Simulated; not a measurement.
Run report: Ga30Nb2N32, single-point calculation (part 1 of 3)

Ga30Nb2N32 (defect cell, 64 atoms in the cell), computed with DFT, r2SCAN, PAW, plane waves.

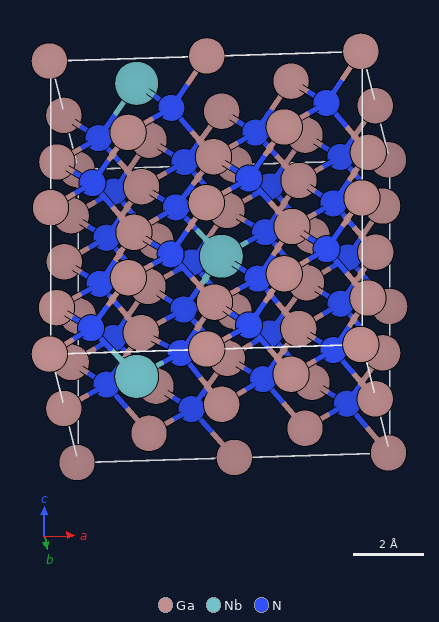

**Figure 1.** The structure as given in the input (ball-and-stick view of the cell of the calculation, seen at an oblique angle). Near neighbours in the crystal (not all of them lie inside the picture): Ga has 4 N at 1.93 to 1.96 Å; Nb has 4 N at 1.99 to 2.05 Å; N has 3 Ga at 1.94 to 1.96 Å and 1 Nb at 1.99 to 2.05 Å; N has 4 Ga at 1.93 to 1.95 Å.

The input
```yaml
crystal:
  lattice:
    - [8.996242, 0.000000, 0.000000]
    - [0.000000, 8.996242, 0.000000]
    - [0.000000, 0.000000, 8.996242]
  atoms:
    - { symbol: Ga, position: [0.996015, 0.996133, 0.999042] }
    - { symbol: Ga, position: [0.999341, 0.999413, 0.500048] }
    - { symbol: Ga, position: [0.997494, 0.501144, 0.000361] }
    - { symbol: Ga, position: [0.999088, 0.499771, 0.500167] }
    - { symbol: Ga, position: [0.501070, 0.997588, 0.000366] }
    - { symbol: Ga, position: [0.499670, 0.999198, 0.500174] }
    - { symbol: Ga, position: [0.504017, 0.504138, 0.999105] }
    - { symbol: Ga, position: [0.245363, 0.245464, 0.498656] }
    - { symbol: Ga, position: [0.249124, 0.749709, 0.999269] }
    - { symbol: Ga, position: [0.245648, 0.753016, 0.501857] }
    - { symbol: Ga, position: [0.749599, 0.249241, 0.999278] }
    - { symbol: Ga, position: [0.752926, 0.245717, 0.501834] }
    - { symbol: Ga, position: [0.750053, 0.750127, 0.000242] }
    - { symbol: Ga, position: [0.754278, 0.754385, 0.498051] }
    - { symbol: Ga, position: [0.249646, 0.996284, 0.251325] }
    - { symbol: Ga, position: [0.248577, 0.997760, 0.747731] }
    - { symbol: Ga, position: [0.245610, 0.504255, 0.251788] }
    - { symbol: Ga, position: [0.247040, 0.500869, 0.748703] }
    - { symbol: Ga, position: [0.749909, 0.999264, 0.249369] }
    - { symbol: Ga, position: [0.750021, 0.999034, 0.750172] }
    - { symbol: Ga, position: [0.751779, 0.500296, 0.247866] }
    - { symbol: Ga, position: [0.752867, 0.498932, 0.752783] }
    - { symbol: Ga, position: [0.996187, 0.249765, 0.251333] }
    - { symbol: Ga, position: [0.997634, 0.248700, 0.747757] }
    - { symbol: Ga, position: [0.999147, 0.749991, 0.249364] }
    - { symbol: Ga, position: [0.998958, 0.750109, 0.750168] }
    - { symbol: Ga, position: [0.504106, 0.245697, 0.251777] }
    - { symbol: Ga, position: [0.500805, 0.247137, 0.748688] }
    - { symbol: Ga, position: [0.500208, 0.751896, 0.247850] }
    - { symbol: Ga, position: [0.498804, 0.752985, 0.752800] }
    - { symbol: Nb, position: [0.503103, 0.503154, 0.503823], spin: 0.2 }
    - { symbol: Nb, position: [0.253384, 0.253377, 0.009576], spin: 0.2 }
    - { symbol: N, position: [0.118721, 0.118837, 0.128809], spin: 0.2 }
    - { symbol: N, position: [0.122892, 0.123017, 0.625408] }
    - { symbol: N, position: [0.123406, 0.625680, 0.123606] }
    - { symbol: N, position: [0.123102, 0.625576, 0.624623] }
    - { symbol: N, position: [0.625585, 0.123512, 0.123599] }
    - { symbol: N, position: [0.625503, 0.123182, 0.624625] }
    - { symbol: N, position: [0.626003, 0.626093, 0.125883] }
    - { symbol: N, position: [0.632210, 0.632328, 0.629512], spin: 0.2 }
    - { symbol: N, position: [0.383232, 0.383361, 0.133529], spin: 0.2 }
    - { symbol: N, position: [0.369130, 0.369199, 0.625610], spin: 0.2 }
    - { symbol: N, position: [0.374136, 0.874567, 0.123847] }
    - { symbol: N, position: [0.374837, 0.874230, 0.624582] }
    - { symbol: N, position: [0.874464, 0.374238, 0.123859] }
    - { symbol: N, position: [0.874103, 0.374960, 0.624582] }
    - { symbol: N, position: [0.873405, 0.873504, 0.125529] }
    - { symbol: N, position: [0.875839, 0.875925, 0.625504] }
    - { symbol: N, position: [0.374133, 0.123709, 0.374363] }
    - { symbol: N, position: [0.376478, 0.120335, 0.872464], spin: 0.2 }
    - { symbol: N, position: [0.370078, 0.631572, 0.373857], spin: 0.2 }
    - { symbol: N, position: [0.374230, 0.623820, 0.874102] }
    - { symbol: N, position: [0.874856, 0.122881, 0.375212] }
    - { symbol: N, position: [0.874388, 0.124452, 0.874609] }
    - { symbol: N, position: [0.875009, 0.624581, 0.374405] }
    - { symbol: N, position: [0.874357, 0.625910, 0.875668] }
    - { symbol: N, position: [0.123631, 0.374247, 0.374350] }
    - { symbol: N, position: [0.120263, 0.376543, 0.872509], spin: 0.2 }
    - { symbol: N, position: [0.122791, 0.874919, 0.375206] }
    - { symbol: N, position: [0.124346, 0.874517, 0.874607] }
    - { symbol: N, position: [0.631453, 0.370130, 0.373830], spin: 0.2 }
    - { symbol: N, position: [0.623715, 0.374345, 0.874098] }
    - { symbol: N, position: [0.624487, 0.875136, 0.374396] }
    - { symbol: N, position: [0.625812, 0.874435, 0.875671] }
  symmetry: { detect: false }
kpoints:
  mp_grid: { grid: [1, 1, 1], shift: [0.25, 0.25, 0.25] }
hamiltonian:
  xc: r2scan
magnetization:
  spin_polarized: true
scf:
  occupations: { method: fermi_dirac, width: 0.01 }
output:
  forces: true
  eigenvalues: true
  populations: true
  eigenstates: { kpoints: [[0.25, 0.25, 0.25]], e_range: [-6.0, 6.0], localisation: true }
```

Command:
```bash
dft run in.yaml --threads 12 --pin off --max-ram 22800MiB --runs-dir r --events-out ev --progress --plain
```

Log
```
Pseudopotentials: kind: paw
Functional definition: r2SCAN
  parameter k0 = 0.174
  parameter k1 = 0.065
  parameter a1 = 4.9479
  exchange = r2scan_x(k0 = k0, k1 = k1, a1 = a1)
  correlation = r2scan_c
Crystal: 64 atoms, lattice volume = 728.087 Å³
Basis set: ecut = 500 eV, 18613 PW (Γ), exchange–correlation on 288×288×288 points (64 copies of the dense FFT grid, shifted against one another)
Bands: 353, of which v1, the nominal top of the filled ones, is band 288 counted from 1 (287 counted from 0)
Symmetry: 1 space group operations
k-points: 1
Non-local potential: Ga, projectors of the file, l = 0: 2, l = 1: 2, l = 2: 3, l = 3: 1
Non-local potential: Nb, projectors of the file, l = 0: 3, l = 1: 2, l = 2: 2, l = 3: 1
Non-local potential: N, projectors of the file, l = 0: 2, l = 1: 2, l = 2: 1
PAW form: soft (Blöchl's): semilocal exchange-correlation on the pseudo side does not see the compensation charge
PAW frozen core: Ga, regenerated for the run's functional (the file was generated under x = pbe(κ = 0.804, μ = 0.2195149727645171), c = pbe(β = 0.06672455060314922))
PAW frozen core: Nb, regenerated for the run's functional (the file was generated under x = pbe(κ = 0.804, μ = 0.2195149727645171), c = pbe(β = 0.06672455060314922))
PAW frozen core: N, regenerated for the run's functional (the file was generated under x = pbe(κ = 0.804, μ = 0.2195149727645171), c = pbe(β = 0.06672455060314922))
PAW one-centre angular grid: Ga, 590 points (default); XC on 160 Gauss nodes
PAW one-centre angular grid: Nb, 590 points (default); XC on 160 Gauss nodes
PAW one-centre angular grid: N, 302 points (default); XC on 160 Gauss nodes
Initial density: superposition of atomic densities (chi_scale 0.1, normalization cell, long waves kept (reshape's long-wave potential 0.12 eV rms))
Starting moments: Σ|m| = 2 μB on 10 of 64 sites
Initial wavefunctions: pseudopotential atomic-orbital guess
Functional: x = r2scan, c = r2scan; τ floored in thin density (d = 2e-4 eV/Å³)
```
